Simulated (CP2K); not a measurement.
**GFN2-xTB run of AlNH3SCl (SMILES [NH2][Al]([SH])[Cl])**

What is the vertical electron affinity of AlNH3SCl at GFN2-xTB? 

The results are computed with CP2K 2026.2.

4 further runs of the same task are left out: 4 set aside as unsound or not needed.

## (1) Starting point

AlNH3SCl: 7 atoms, total charge 0, spin state singlet. As SMILES, `[NH2][Al]([SH])[Cl]`. Geometry: relaxed at PBE0-D4/def2-TZVP. This is one conformer, not always the lowest.

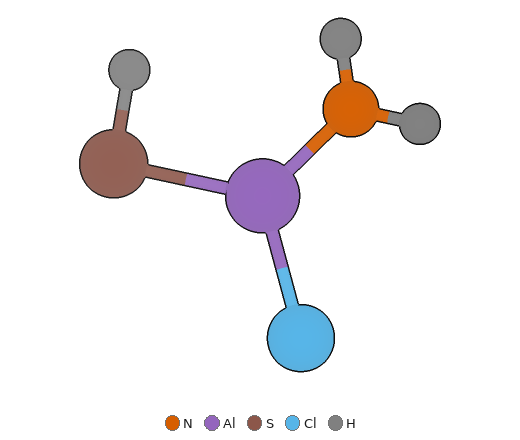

Viewed from a chosen angle; nitrogen orange, aluminium purple, sulfur brown, chlorine blue, hydrogen grey.

## (2) The energy at GFN2-xTB

Input file mol.inp:

```
&FORCE_EVAL
   METHOD Quickstep
   &DFT
      &QS
         METHOD XTB
         EPS_DEFAULT 1.0E-10
         &XTB
            GFN_TYPE TBLITE
            &TBLITE
               METHOD GFN2
            &END
            CHECK_ATOMIC_CHARGES F
         &END
      &END
      &POISSON
         PERIODIC NONE
         POISSON_SOLVER ANALYTIC
      &END
      &SCF
         SCF_GUESS ATOMIC
         EPS_SCF 1.0E-06
         MAX_SCF 150
         ADDED_MOS 2
         &DIAGONALIZATION
            ALGORITHM STANDARD
         &END
         &MIXING
            METHOD DIRECT_P_MIXING
            ALPHA 0.4
         &END
         &SMEAR ON
            METHOD FERMI_DIRAC
            ELECTRONIC_TEMPERATURE [K] 300
         &END
      &END
      &PRINT
         &MOMENTS
            PERIODIC F
            REFERENCE COM
            MAX_MOMENT 1
         &END
         &MO ON
            ENERGIES T
            OCCUPATION_NUMBERS T
            NDIGITS 6
            &EACH
               QS_SCF 0
            &END
            ADD_LAST NUMERIC
         &END
         &HIRSHFELD OFF
         &END
      &END
   &END
   &SUBSYS
      &CELL
         ABC 11.8 11.5 10
         PERIODIC NONE
      &END
      &COORD
         N      5.004050     6.837300     5.417750
         Al     5.412650     5.187000     4.986750
         S      7.345250     4.284500     5.400350
         Cl     3.980650     4.007600     4.024050
         H      5.610750     7.492400     5.881350
         H      4.108450     7.255700     5.225850
         H      7.819350     5.403800     5.975950
      &END
   &END
&END
&GLOBAL
   PROJECT mol
   RUN_TYPE ENERGY
   PRINT_LEVEL MEDIUM
&END
```

Run with:

```bash
$ OMP_NUM_THREADS=1 cp2k.psmp -i mol.inp -o mol.out
```

The log of the run (excerpt; [...] marks lines left out):

```text
CP2K| version string:                                       CP2K version 2026.2
[...]
 GLOBAL| Method name                                                        CP2K
[...]
 GLOBAL| Run type                                                         ENERGY
[...]
                             - Atoms:                                          7
[...]
                             - Spherical basis functions:                     34
[...]
 Number of electrons:                                                         24
[...]
  *** SCF run converged in    20 steps ***
[...]
  Fermi energy:                                                -0.28480122915733
[...]
 TB_DIPOLE| Moment [Debye]          0.69587428       3.02522469       1.33701308
 TB_DIPOLE| Derivative [a.u.]       0.00000000       0.00000000       0.00000000
[...]
 ENERGY| Total FORCE_EVAL ( QS ) energy [hartree]            -13.438785729833716
[...]
```

It took 0.24 s on 1 thread of Arm Neoverse V2, shared host.

## (3) The doublet anion

Input file qs.inp:

```
&GLOBAL
  PROJECT_NAME qs
  RUN_TYPE ENERGY
  PRINT_LEVEL MEDIUM
&END GLOBAL
&FORCE_EVAL
  METHOD QS
  &DFT
    CHARGE -1
    MULTIPLICITY 2
    UKS T
    &QS
      METHOD XTB
      EPS_DEFAULT 1.0E-10
      &XTB
        GFN_TYPE TBLITE
        &TBLITE
          METHOD GFN2
        &END TBLITE
        CHECK_ATOMIC_CHARGES F
      &END XTB
    &END QS
    &POISSON
      PERIODIC NONE
      POISSON_SOLVER ANALYTIC
    &END POISSON
    &SCF
      SCF_GUESS ATOMIC
      EPS_SCF 1.0E-06
      MAX_SCF 150
      ADDED_MOS 2
      &DIAGONALIZATION
        ALGORITHM STANDARD
      &END DIAGONALIZATION
      &MIXING
        METHOD DIRECT_P_MIXING
        ALPHA 0.4
      &END MIXING
      &SMEAR ON
        METHOD FERMI_DIRAC
        ELECTRONIC_TEMPERATURE [K] 300
      &END SMEAR
    &END SCF
    # extra output
    &PRINT
      &MOMENTS
        PERIODIC F
        REFERENCE COM
        MAX_MOMENT 1
      &END MOMENTS
      &MO ON
        ENERGIES T
        OCCUPATION_NUMBERS T
        NDIGITS 6
        &EACH
          QS_SCF 0
        &END EACH
        ADD_LAST NUMERIC
      &END MO
      &HIRSHFELD OFF
      &END HIRSHFELD
    &END PRINT
  &END DFT
  # atoms, cell and kinds
  &SUBSYS
    &CELL
      ABC 11.8 11.5 10
      PERIODIC NONE
    &END CELL
    &COORD
      N      5.004050     6.837300     5.417750
      Al     5.412650     5.187000     4.986750
      S      7.345250     4.284500     5.400350
      Cl     3.980650     4.007600     4.024050
      H      5.610750     7.492400     5.881350
      H      4.108450     7.255700     5.225850
      H      7.819350     5.403800     5.975950
    &END COORD
  &END SUBSYS
&END FORCE_EVAL
```

Run with:

```bash
$ OMP_NUM_THREADS=1 cp2k.psmp -i qs.inp -o qs.out
```

The log of the run (excerpt; [...] marks lines left out):

```text
CP2K| version string:                                       CP2K version 2026.2
[...]
 GLOBAL| Method name                                                        CP2K
[...]
 GLOBAL| Run type                                                         ENERGY
[...]
                             - Atoms:                                          7
[...]
                             - Spherical basis functions:                     34
[...]
 Number of electrons:                                                         13
[...]
  *** SCF run converged in    19 steps ***
[...]
  Fermi energy:                                                -0.05820968097510
[...]
 TB_DIPOLE| Moment [Debye]         -0.10673614       1.46061096       0.47699356
 TB_DIPOLE| Derivative [a.u.]       0.00000000       0.00000000       0.00000000
[...]
 ENERGY| Total FORCE_EVAL ( QS ) energy [hartree]            -13.597216005533593
[...]
```

Wall time 0.26 s (1 thread of Arm Neoverse V2, shared host).

## (4) Summary of results

At GFN2-xTB:

| quantity | value |
| --- | --- |
| singlet AlNH3SCl: total energy | -13.43879 Eh |
| singlet AlNH3SCl: dipole moment (from atomic charges alone) | 3.38 D |
| singlet AlNH3SCl: HOMO energy | -10.85 eV |
| singlet AlNH3SCl: LUMO energy | -6.85 eV |
| singlet AlNH3SCl: HOMO–LUMO gap | 4.00 eV |
| doublet anion: total energy | -13.59722 Eh |
| doublet anion: HOMO energy (highest over α and β) | -1.77 eV |
| doublet anion: LUMO energy (lowest over α and β) | -1.40 eV |
| vertical electron affinity (to the doublet anion) | 4.311 eV |

At fixed nuclei the extra electron is bound by 4.31 eV (416 kJ/mol). A minimal valence basis can't be trusted even for the sign of an electron affinity. No empirical shift is applied, and without it xTB methods put this difference several eV too high. The dipole (singlet AlNH3SCl) comes from point charges on the atoms alone, without atomic dipoles, so it is partial.
